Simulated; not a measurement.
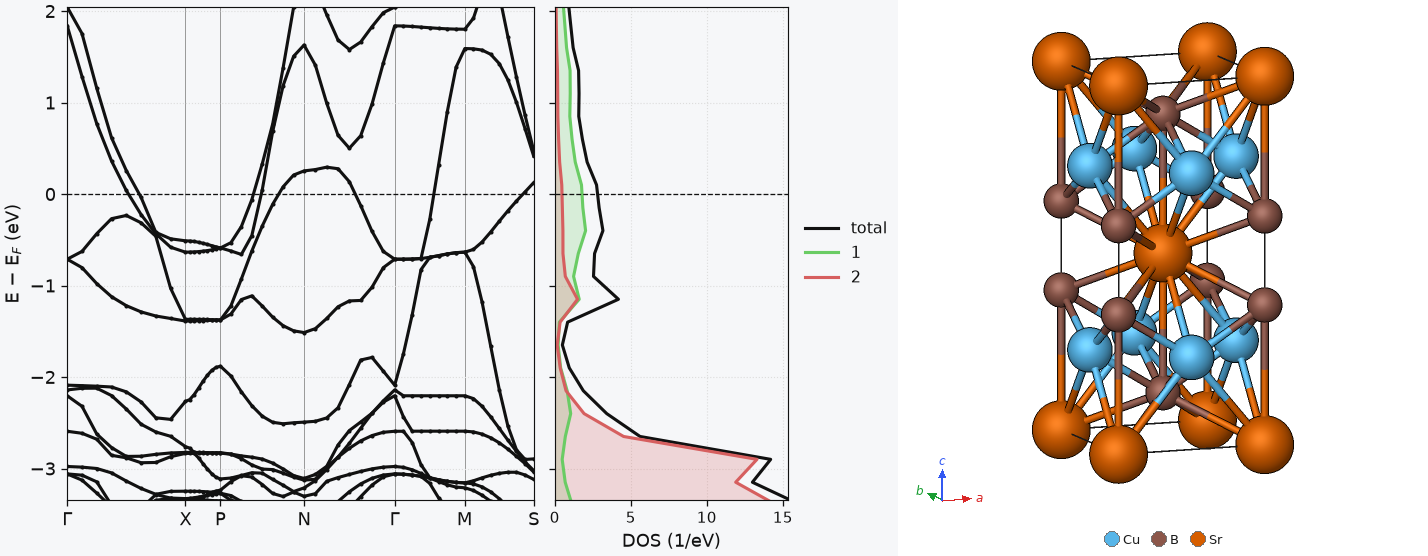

Band structure and density of states, beside the structure. Energies are counted from the Fermi level. The path runs straight from each named point to the next. The partial curves are projected on Löwdin-orthogonalised atomic shells.

Calculation on SrCu₂B₂, space group I4/mmm, 5 atoms in the cell.

Level of theory: DFT with r2SCAN, PAW plane waves, no spin polarisation, 9×9×7 k mesh, 500 eV cutoff, cold smearing of 0.14 eV.

Q: The numbered curves are projections. Which is which? The candidates: B 2p, Cu 3d.

A: 1 is B 2p; 2 is Cu 3d.

Q: Metal, semiconductor or insulator?

A: A metal: 4 bands cross the Fermi level along this path.

The structure was built from a prototype or by substitution, so it need not be a known phase. The cell is at −5 GPa in this functional.

The run behind this (5 atoms in its input) took 76 s (wall time) on one thread (processor not recorded). The program was a development build.
